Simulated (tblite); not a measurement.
# C3H11BSi (SMILES B[Si](C)(C)C), step by step

Wanted: energy and forces (GFN2-xTB), then energy and forces (GFN2-xTB), then energy and gradient (GFN2-xTB) of C3H11BSi. The setting varied is the electronic temperature. Input form: an ASE script.

Program for the calculation: tblite 0.8.0.

5 further runs of the same task are left out: 1 that didn't finish, 4 set aside as unsound or not needed.

**1. Starting point**

C3H11BSi has 16 atoms, charge 0, and is taken as a singlet. As SMILES, `B[Si](C)(C)C`. Geometry: a rough force-field guess.

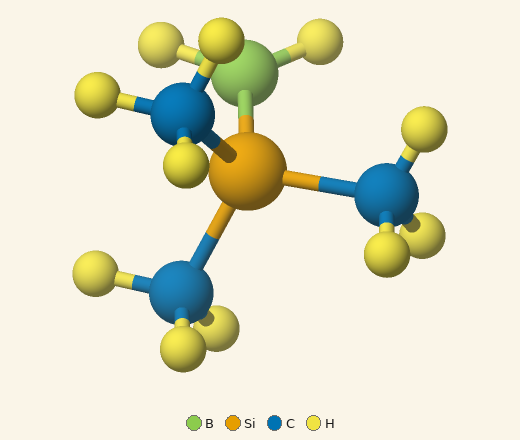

Viewed from a chosen angle; boron green, silicon amber, carbon blue, hydrogen yellow.

**2. Energy and gradient at GFN2-xTB (electronic temperature 50 K) (run 1)**

File calc.py:

```python
import json
import numpy as np
from ase import Atom, Atoms
from tblite.ase import TBLite
from ase.units import kcal, mol as mol_
from ase.units import Debye

mol = Atoms([
    Atom("B", (0.134300, 1.698800, -1.034800)),
    Atom("Si", (-0.006600, 0.076100, -0.055700)),
    Atom("C", (1.169300, 0.139900, 1.355900)),
    Atom("C", (0.510100, -1.332800, -1.185100)),
    Atom("C", (-1.730800, -0.168300, 0.586700)),
    Atom("H", (-0.159500, 2.780400, -0.507300)),
    Atom("H", (0.411400, 1.737200, -2.185100)),
    Atom("H", (1.188300, -0.796500, 1.930300)),
    Atom("H", (0.945200, 0.999800, 2.082300)),
    Atom("H", (2.232900, 0.280900, 1.002400)),
    Atom("H", (-0.290400, -1.379700, -2.006600)),
    Atom("H", (0.403900, -2.286300, -0.595500)),
    Atom("H", (1.415500, -1.175400, -1.588400)),
    Atom("H", (-2.475300, -0.186200, -0.224100)),
    Atom("H", (-1.783600, -1.128100, 1.176300)),
    Atom("H", (-1.987400, 0.717600, 1.293100)),
])
start = mol.get_positions()

mol.calc = TBLite(method="GFN2-xTB", charge=0, electronic_temperature=50)
print(f"Energy: {mol.get_potential_energy() / (kcal / mol_):.6f} kcal/mol")
print(f"Dipole: {np.linalg.norm(mol.get_dipole_moment()) / Debye:.4f} D")
print("Charges:", np.round(mol.get_charges(), 4))
print("Forces (eV/angstrom):")
for a, F in zip(mol, mol.get_forces()):
    print(f"{a.symbol:<2} {F[0]:11.6f} {F[1]:11.6f} {F[2]:11.6f}")
json.dump(dict(energy=mol.get_potential_energy(), forces=mol.get_forces().tolist(), dipole=mol.get_dipole_moment().tolist(), charges=mol.get_charges().tolist(),
               symbols=mol.get_chemical_symbols(), start=start.tolist(), final=mol.positions.tolist()), open("results.json", "w"))
```

Command:

```
$ python calc.py
```

What it wrote:

```text
------------------------------------------------------------
  cycle        total energy    energy error   density error
------------------------------------------------------------
      1     -14.71780063432  -1.4929971E+01   2.6885236E-01
      2     -14.87083010082  -1.5302947E-01   1.5078756E-01
      3     -14.88970877155  -1.8878671E-02   8.7644538E-02
      4     -14.90949504159  -1.9786270E-02   2.5900590E-02
      5     -14.91542041756  -5.9253760E-03   5.6637181E-03
      6     -14.91543082100  -1.0403433E-05   3.4476770E-03
      7     -14.91543846155  -7.6405511E-06   1.0570995E-03
      8     -14.91543624539   2.2161528E-06   1.2201791E-03
      9     -14.91543976593  -3.5205328E-06   2.8918607E-04
     10     -14.91544047861  -7.1268590E-07   2.7746324E-04
     11     -14.91544061658  -1.3796558E-07   9.4685417E-05
     12     -14.91544065451  -3.7934999E-08   7.4907852E-06
------------------------------------------------------------

 total:                                   0.005 sec
Energy: -9359.580318 kcal/mol
Dipole: 0.1588 D
Charges: [ 0.1681  0.4092 -0.1966 -0.2133 -0.1943 -0.1022 -0.0895  0.0319  0.0178
  0.0154  0.0111  0.0226  0.0447  0.0246  0.0315  0.0189]
Forces (eV/angstrom):
B    -0.399699    2.273096   -0.435212
Si    0.070451    0.386549   -0.958618
C     1.947726    0.724508    2.135342
C    -4.567877   -1.732342    0.856387
C    -1.438195    0.194823    1.690817
H     0.387109   -1.051789   -0.623284
H    -0.020960    0.091328    0.359493
H    -0.070319    0.395332   -0.010396
H     0.360775   -1.281053   -0.988356
H    -1.086690   -0.002641    0.388556
H     1.276693   -0.156818    0.905634
H     0.512252    0.685925   -0.941700
H     2.874290    0.053740   -1.290434
H     0.240203   -0.063172    0.555557
H    -0.286609    1.085091   -0.554491
H     0.200850   -1.602577   -1.089295
```

Run time: 0.14 s. Hardware: 1 thread of Intel Xeon Platinum 8488C (Sapphire Rapids), shared host.

**3. Energy and gradient at GFN2-xTB (run 2)**

Edit calc.py of step 2 so:

```diff
@@ -4,3 +4,3 @@
 from tblite.ase import TBLite
-from ase.units import kcal, mol as mol_
+from ase.units import kJ, mol as mol_
 from ase.units import Debye
@@ -27,4 +27,4 @@
 
-mol.calc = TBLite(method="GFN2-xTB", charge=0, electronic_temperature=50)
-print(f"Energy: {mol.get_potential_energy() / (kcal / mol_):.6f} kcal/mol")
+mol.calc = TBLite(method="GFN2-xTB", electronic_temperature=300)
+print(f"E: {mol.get_potential_energy() / (kJ / mol_):.6f} kJ/mol")
 print(f"Dipole: {np.linalg.norm(mol.get_dipole_moment()) / Debye:.4f} D")
```

Command:

```
$ python calc.py
```

What it wrote:

```text
------------------------------------------------------------
  cycle        total energy    energy error   density error
------------------------------------------------------------
      1     -14.71780063432  -1.4929971E+01   2.6885236E-01
      2     -14.87083010082  -1.5302947E-01   1.5078756E-01
      3     -14.88970877155  -1.8878671E-02   8.7644538E-02
      4     -14.90949504159  -1.9786270E-02   2.5900590E-02
      5     -14.91542041756  -5.9253760E-03   5.6637181E-03
      6     -14.91543082100  -1.0403433E-05   3.4476770E-03
      7     -14.91543846155  -7.6405511E-06   1.0570995E-03
      8     -14.91543624539   2.2161528E-06   1.2201791E-03
      9     -14.91543976593  -3.5205328E-06   2.8918607E-04
     10     -14.91544047861  -7.1268589E-07   2.7746324E-04
     11     -14.91544061658  -1.3796559E-07   9.4685417E-05
     12     -14.91544065451  -3.7934997E-08   7.4907852E-06
------------------------------------------------------------

 total:                                   0.005 sec
E: -39160.484050 kJ/mol
Dipole: 0.1588 D
Charges: [ 0.1681  0.4092 -0.1966 -0.2133 -0.1943 -0.1022 -0.0895  0.0319  0.0178
  0.0154  0.0111  0.0226  0.0447  0.0246  0.0315  0.0189]
Forces (eV/angstrom):
B    -0.399699    2.273096   -0.435212
Si    0.070451    0.386549   -0.958618
C     1.947726    0.724508    2.135342
C    -4.567877   -1.732342    0.856387
C    -1.438195    0.194823    1.690817
H     0.387109   -1.051789   -0.623284
H    -0.020960    0.091328    0.359493
H    -0.070319    0.395332   -0.010396
H     0.360775   -1.281053   -0.988356
H    -1.086690   -0.002641    0.388556
H     1.276693   -0.156818    0.905634
H     0.512252    0.685925   -0.941700
H     2.874290    0.053740   -1.290434
H     0.240203   -0.063172    0.555557
H    -0.286609    1.085091   -0.554491
H     0.200850   -1.602577   -1.089295
```

It took 0.14 s on 1 thread of Intel Xeon Platinum 8488C (Sapphire Rapids), shared host.

**4. Energy and forces at GFN2-xTB (electronic temperature 1000 K) (run 3)**

File run.py:

```python
"""GFN2-xTB energy and gradient with ASE"""
import json
import numpy as np
from ase import Atom, Atoms
from tblite.ase import TBLite
from ase.units import kJ, mol as mol_
from ase.units import Debye

molecule = Atoms([
    Atom("B", (0.134300, 1.698800, -1.034800)),
    Atom("Si", (-0.006600, 0.076100, -0.055700)),
    Atom("C", (1.169300, 0.139900, 1.355900)),
    Atom("C", (0.510100, -1.332800, -1.185100)),
    Atom("C", (-1.730800, -0.168300, 0.586700)),
    Atom("H", (-0.159500, 2.780400, -0.507300)),
    Atom("H", (0.411400, 1.737200, -2.185100)),
    Atom("H", (1.188300, -0.796500, 1.930300)),
    Atom("H", (0.945200, 0.999800, 2.082300)),
    Atom("H", (2.232900, 0.280900, 1.002400)),
    Atom("H", (-0.290400, -1.379700, -2.006600)),
    Atom("H", (0.403900, -2.286300, -0.595500)),
    Atom("H", (1.415500, -1.175400, -1.588400)),
    Atom("H", (-2.475300, -0.186200, -0.224100)),
    Atom("H", (-1.783600, -1.128100, 1.176300)),
    Atom("H", (-1.987400, 0.717600, 1.293100)),
])
start = molecule.get_positions()

molecule.calc = TBLite(
    method="GFN2-xTB",
    charge=0,
    multiplicity=1,
    electronic_temperature=1000,
)
print(f"Energy: {molecule.get_potential_energy() / (kJ / mol_):.6f} kJ/mol")
print(f"Dipole: {np.linalg.norm(molecule.get_dipole_moment()) / Debye:.4f} D")
print("Charges:", np.round(molecule.get_charges(), 4))
print("Forces (eV/angstrom):")
for a, F in zip(molecule, molecule.get_forces()):
    print(f"{a.symbol:<2} {F[0]:11.6f} {F[1]:11.6f} {F[2]:11.6f}")
json.dump(dict(energy=molecule.get_potential_energy(), forces=molecule.get_forces().tolist(), dipole=molecule.get_dipole_moment().tolist(), charges=molecule.get_charges().tolist(),
               symbols=molecule.get_chemical_symbols(), start=start.tolist(), final=molecule.positions.tolist()), open("results.json", "w"))
```

Command:

```
$ python run.py
```

What it wrote:

```text
------------------------------------------------------------
  cycle        total energy    energy error   density error
------------------------------------------------------------
      1     -14.71780072350  -1.4929972E+01   2.6885192E-01
      2     -14.87082983219  -1.5302911E-01   1.5078445E-01
      3     -14.88970916821  -1.8879336E-02   8.7644021E-02
      4     -14.90949588519  -1.9786717E-02   2.5901162E-02
      5     -14.91542043254  -5.9245473E-03   5.6636249E-03
      6     -14.91543084775  -1.0415214E-05   3.4479701E-03
      7     -14.91543848489  -7.6371358E-06   1.0571037E-03
      8     -14.91543625970   2.2251868E-06   1.2211717E-03
      9     -14.91543980233  -3.5426233E-06   2.8718013E-04
     10     -14.91544050425  -7.0192660E-07   2.7716764E-04
     11     -14.91544064158  -1.3732442E-07   9.4667575E-05
     12     -14.91544067950  -3.7919513E-08   7.4977887E-06
------------------------------------------------------------

 total:                                   0.005 sec
Energy: -39160.484116 kJ/mol
Dipole: 0.1588 D
Charges: [ 0.1681  0.4092 -0.1966 -0.2133 -0.1943 -0.1022 -0.0895  0.0319  0.0178
  0.0154  0.0111  0.0226  0.0447  0.0246  0.0315  0.0189]
Forces (eV/angstrom):
B    -0.399698    2.273097   -0.435214
Si    0.070450    0.386549   -0.958617
C     1.947726    0.724508    2.135342
C    -4.567877   -1.732342    0.856384
C    -1.438196    0.194824    1.690818
H     0.387109   -1.051789   -0.623282
H    -0.020960    0.091326    0.359492
H    -0.070319    0.395332   -0.010396
H     0.360775   -1.281053   -0.988356
H    -1.086690   -0.002641    0.388556
H     1.276694   -0.156818    0.905634
H     0.512251    0.685925   -0.941700
H     2.874290    0.053740   -1.290434
H     0.240203   -0.063172    0.555557
H    -0.286609    1.085090   -0.554491
H     0.200850   -1.602577   -1.089295
```

It took 0.14 s on 1 thread of Intel Xeon Platinum 8488C (Sapphire Rapids), shared host.

**5. Results**

| quantity | value |
| --- | --- |
| run 1, GFN2-xTB: total energy | -14.91544 Eh |
| run 1, GFN2-xTB: dipole moment | 0.16 D |
| run 1, GFN2-xTB: largest force on an atom | 4.960 eV/Å |

**Reading.** Mulliken charges (run 1, GFN2-xTB) run from -0.21 on C4 to +0.41 on Si2. The largest force (run 3, GFN2-xTB) is 4.96 eV/Å: the shape isn't a stationary point for this species at this level. The largest force (run 2, GFN2-xTB) is 4.96 eV/Å: the shape isn't a stationary point for this species at this level. The largest force (run 1, GFN2-xTB) is 4.96 eV/Å: the shape isn't a stationary point for this species at this level. Mulliken charges (run 2, GFN2-xTB) run from -0.21 on C4 to +0.41 on Si2. Mulliken charges (run 3, GFN2-xTB) run from -0.21 on C4 to +0.41 on Si2.
